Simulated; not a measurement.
# NaCl: single-point calculation

The run: single-point calculation of NaCl (2 atoms in the cell). Method and program: DFT, PBEsol, plane waves, PAW, no spin polarisation.

The structure was built on a prototype by a generator. The geometry comes from this level: r2SCAN. It belongs to a series of runs on one base structure; here: scf.occupations = fixed. Figures and captions count atoms from 1; the log counts them from 0 in places.

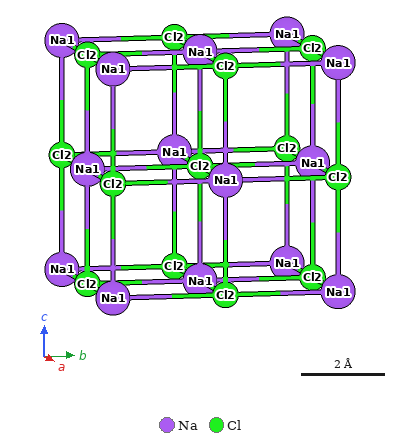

Figure 1. The structure as given in the input (ball-and-stick view of the cell 4 times as large as that of the calculation, set on its symmetry axes, seen slightly off an axis; atoms are numbered from 1 in the order of the input). Near neighbours in the crystal (not all of them lie inside the picture): Na has 6 Cl at 2.80 Å; Cl has 6 Na at 2.80 Å.

## Input file
```yaml
crystal:
  lattice:
    - [0.0, 2.8026988074, 2.8026988074]
    - [2.8026988074, 0.0, 2.8026988074]
    - [2.8026988074, 2.8026988074, 0.0]
  atoms:
    - { symbol: Na, position: [0.0, 0.0, 0.0] }
    - { symbol: Cl, position: [0.5, 0.5, 0.5] }
kpoints:
  mp_grid: { grid: [6, 6, 6] }
hamiltonian:
  xc: pbesol
scf:
  occupations: { method: fixed }
  n_extra_bands: 4
output:
  forces: true
  stress: true
  eigenvalues: true
```

Run on 4 threads of an x86-64 CPU, shared host.

Run as:
```bash
dft run input.yaml --threads 4 --pin off --max-ram 3686MiB --backend cpu --events-out ev --progress --plain --runs-dir out
```

## What the program printed
```
scf.n_extra_bands = 4 over 8 filled bands (N_el = 16.0): the run solves 12 bands
Engine: dft, x86_64-unknown-linux-gnu
Pseudopotentials: kind: paw
Pseudopotential: Na, paw, valence charge 9, recommended cutoff 420 eV (normal), Na.paw
Pseudopotential: Cl, paw, valence charge 7, recommended cutoff 420 eV (normal), Cl.paw
Functional definition: PBEsol
  exchange = pbesol_x
  correlation = pbesol_c
Crystal: 2 atoms, lattice volume = 44.031 Å³
Basis set: ecut = 420 eV, 869 PW (Γ), exchange–correlation on 54×54×54 points (8 copies of the dense FFT grid, shifted against one another)
Bands: 12, of which v1, the nominal top of the filled ones, is band 8 counted from 1 (7 counted from 0)
Symmetry: 48 space group operations
Space group: Fm-3m (ITA 225), of the structure as read, at distance tolerance 3.5e-5 Å
k-points: 16 of 216
Non-local potential: Na, projectors of the file, l = 0: 3, l = 1: 2, l = 2: 1
Non-local potential: Cl, projectors of the file, l = 0: 2, l = 1: 2, l = 2: 2
PAW form: soft (Blöchl's): semilocal exchange-correlation on the pseudo side does not see the compensation charge
PAW frozen core: Na, regenerated for the run's functional, and the local potential with it (the file was generated under x = pbe(κ = 0.804, μ = 0.2195149727645171), c = pbe(β = 0.06672455060314922))
PAW frozen core: Cl, regenerated for the run's functional, and the local potential with it (the file was generated under x = pbe(κ = 0.804, μ = 0.2195149727645171), c = pbe(β = 0.06672455060314922))
PAW one-centre angular grid: Na, 110 points (default); XC on 64 Gauss nodes
PAW one-centre angular grid: Cl, 110 points (default); XC on 64 Gauss nodes
Initial density: superposition of atomic densities (neutral atoms: chi_scale 0, normalization atom), corrected by the library's trained network
Initial wavefunctions: pseudopotential atomic-orbital guess
Functional: x = pbesol(κ = 0.804, μ = 0.12345679012345678), c = pbesol(β = 0.046)
SCF iter   1: F=—  HF=-2540.289465 eV  |F-HF|=—  |Δ(HF+E_count)|=         —  Δρ=2.81e-3  dr2=3.73e-3  ethr=1.77e-3  ⟨swp⟩=4.9  Hψ=974  notcnv=0  defer=24
preconditioner: auto → none  [insulator: Δε(μ)=4.948 eV  Ē_g=20.753 eV  n_scr=14 (ndim 8)  ℏωp=20.9 eV  f_vac=0.031  ε∞_Penn≈2.0]
SCF iter   2: F=—  HF=-2540.286814 eV  |F-HF|=—  |Δ(HF+E_count)|=   2.65e-3  Δρ=1.28e-3  dr2=9.35e-4  ethr=2.33e-5  ⟨swp⟩=2.7  Hψ=456  notcnv=0  defer=30
SCF iter   3: F=—  HF=-2540.286796 eV  |F-HF|=—  |Δ(HF+E_count)|=   1.83e-5  Δρ=9.42e-4  dr2=5.62e-4  ethr=5.85e-6  ⟨swp⟩=2.0  Hψ=290  notcnv=0  defer=30
SCF iter   4: F=—  HF=-2540.286606 eV  |F-HF|=—  |Δ(HF+E_count)|=   1.90e-4  Δρ=2.67e-4  dr2=3.97e-5  ethr=3.51e-6  ⟨swp⟩=2.0  Hψ=264  notcnv=0  defer=30
SCF iter   5: F=—  HF=-2540.286623 eV  |F-HF|=—  |Δ(HF+E_count)|=   1.70e-5  Δρ=3.67e-5  dr2=1.08e-6  ethr=2.48e-7  ⟨swp⟩=2.0  Hψ=256  notcnv=0
SCF iter   6: F=-2540.286623 eV  HF=-2540.286623 eV  |F-HF|=3.83e-8  |Δ(HF+E_count)|=   2.10e-7  Δρ=9.41e-6  dr2=7.11e-8  ethr=6.25e-10  ⟨swp⟩=5.1  Hψ=965  notcnv=0
SCF 1 converged in 6 iterations: F = -2540.286623 eV  dr2 = 7.11e-8
  greatest PAW one-centre occupation: 0.999 electrons in one spin orbital (limit 2), on the Na atom at site 0 (counted from 0), in its partial waves of l = 0
```

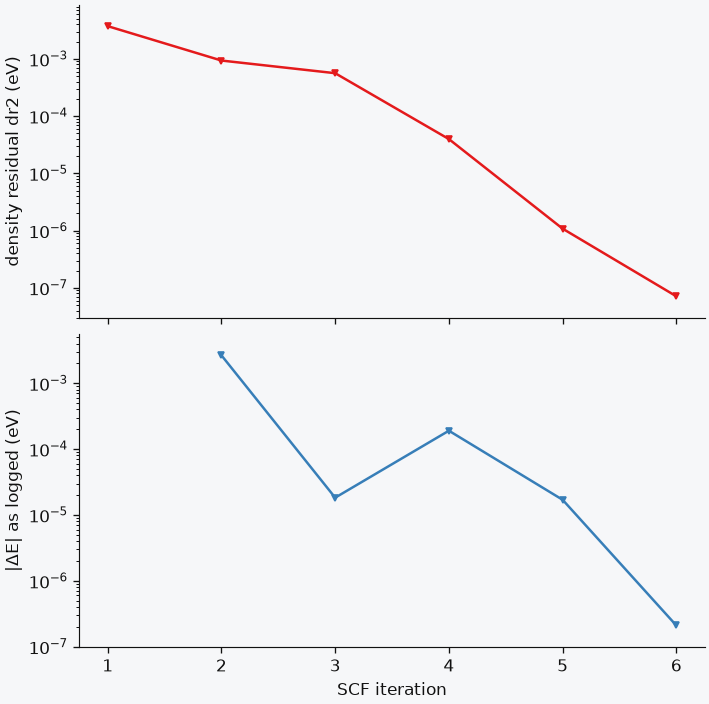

Figure 2. Convergence of the self-consistent field: density residual dr2 and size of the energy change against the SCF iteration. The residual falls at every step.

```
SCF converged after 6 iterations
Free energy (F): -2540.286623 eV
Harris-Foulkes:  -2540.286623 eV  (|F-HF|=3.83e-8)
Internal energy: -2540.286623 eV  (E = F + TS)
E sigma→0 (E₀):  -2540.286623 eV
Fermi energy:    1.189537 eV
--- Per-component energies (eV) ---
  E_band       = -231.680495
  E_kinetic    = 282.606264
  E_local      = -1520.279188  (includes V_loc(G=0)·N_el)
  E_nonlocal   = 144.819128
  E_hartree    = 534.682356
  E_xc         = -144.992725
  E_vxc        = -171.846555  (∫ρ·V_xc dr)
  E_paw        = -895.323093  (= ΣΔE_a)
  E_vpaw       = -36.348171  (= ΣTr[D̂ρ^β])
  E_aug_tail   = 0.000080  (compensation charges beyond the density's cutoff)
  E_ewald      = -941.932570
  E_core_change = 0.133126  (= ΣΔE_core)
  E_smearing   = -0.000000  (= −TS)
  E_closure    = 0.000000  (closes the sum)
  Σ components = -2540.286623   (vs F -2540.286623, Δ=0.00e0)
--- Forces (eV/Å), atoms counted from 1 ---
  atom   1  Na    -0.00000000     0.00000000    -0.00000000
  atom   2  Cl     0.00000000    -0.00000000     0.00000000
  max |Σ_I F_I| component: 3.52e-30 eV/Å
--- Stress (GPa, compression-positive) ---
       -0.045404       0.000000       0.000000
       -0.000000      -0.045404      -0.000000
        0.000000      -0.000000      -0.045404
  P = ⅓ Tr σ = -0.0454 GPa (-0.454 kbar)
--- Band table (eV; the first three rows and the last of 16) ---
  k-point 0: bands = ["-47.3558", "-19.4342", "-19.4342", "-19.4342", "-11.4941", "1.1895", "1.1895", "1.1895", "6.1932", "12.1021", "12.1021", "12.1021"]
  k-point 1: bands = ["-47.3556", "-19.4427", "-19.4348", "-19.4348", "-11.4077", "0.5531", "1.1162", "1.1162", "7.0268", "11.3226", "12.3916", "12.3916"]
  k-point 2: bands = ["-47.3551", "-19.4593", "-19.4360", "-19.4360", "-11.2271", "-0.4227", "0.9767", "0.9767", "8.1083", "11.1860", "12.2254", "12.2254"]
  k-point 15: bands = ["-47.3546", "-19.4535", "-19.4467", "-19.4452", "-11.0686", "-0.3265", "0.2271", "0.4365", "9.5217", "9.8825", "11.5783", "13.1743"]
```

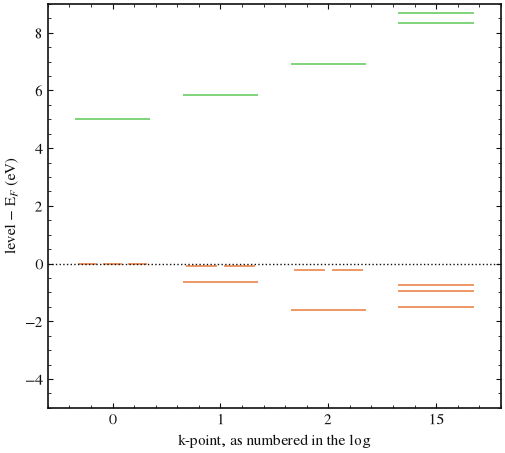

Figure 3. Kohn–Sham levels near the Fermi level (dotted) at the few k-points that the log prints; levels within 0.02 eV of each other stand side by side. Among these points the highest filled and lowest empty levels are 5.00 eV apart, which is the gap on the mesh.

## Key numbers

```tsv
quantity	value
outcome	converged
space group (tolerance 0.01 Å)	Fm-3m (225)
electrons treated	16
free energy	−2540.2866 eV
Fermi energy	1.190 eV
gap on the k-point mesh	5.00 eV
pressure	−0.05 GPa
largest force (length of the vector)	under 0.001 eV/Å
wall time	1.9 s (CPU time 1.9 s)
peak memory	0.3 GiB
```

## Notes

Settings chosen away from the usual ones: scf.occupations = fixed.
